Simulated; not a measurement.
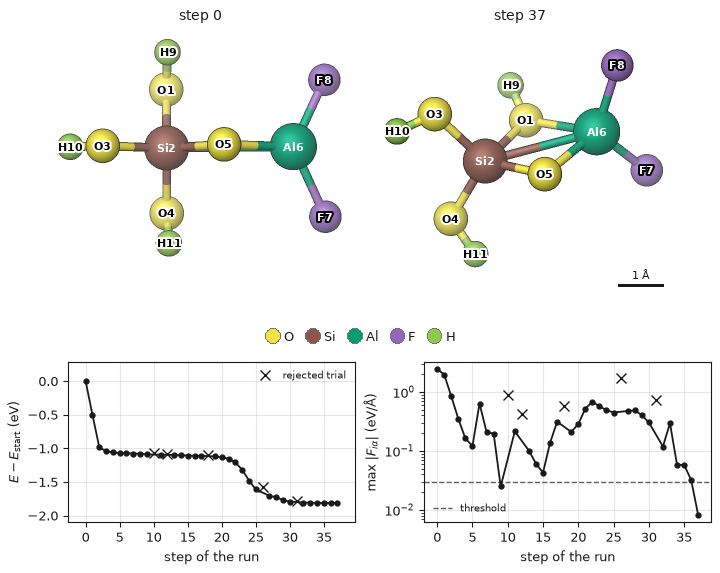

First and last geometry of a relaxation of AlSiH₃O₄F₂ (coarse preliminary run), with the history of the run. Style: ball-and-stick. Shown face on.

The start comes from a force field.

The calculation used RKS PBE-D4/def2-SVP. Settings: force threshold 0.03 eV/Å; at most 200 steps.

Question: Did the run converge, and what did it change?

Answer: It converged. The energy falls by 1.811 eV in 32 accepted moves (37 points after the start). Largest force component: 2.5 eV/Å at the start, 0.0081 eV/Å at the end. The line search rejected the trial steps at points 10, 12, 18, 26, 31 of the run, counted from 0. The forces were under the threshold at step 9 (counted from 0), but the run went on from there. H9 moves most after the best rigid fit: 1.35 Å. Largest moves by element: H 1.35 Å, F 1.27 Å, O 1.16 Å, Al 0.50 Å, Si 0.33 Å. Near-neighbour distances that change, for instance: O1–Al6 3.410 → 1.958 Å, Si2–Al6 2.877 → 2.611 Å, Al6–F7 1.786 → 1.674 Å, Al6–F8 1.778 → 1.674 Å. Bond angles that change, for instance: O1–Si2–Al6 91.9° → 48.6°, O4–Si2–Al6 92.0° → 130.1°, O3–Si2–Al6 145.8° → 121.3°. Cost: 33 s on 4 threads of Intel Xeon 6975P-C (shared host).
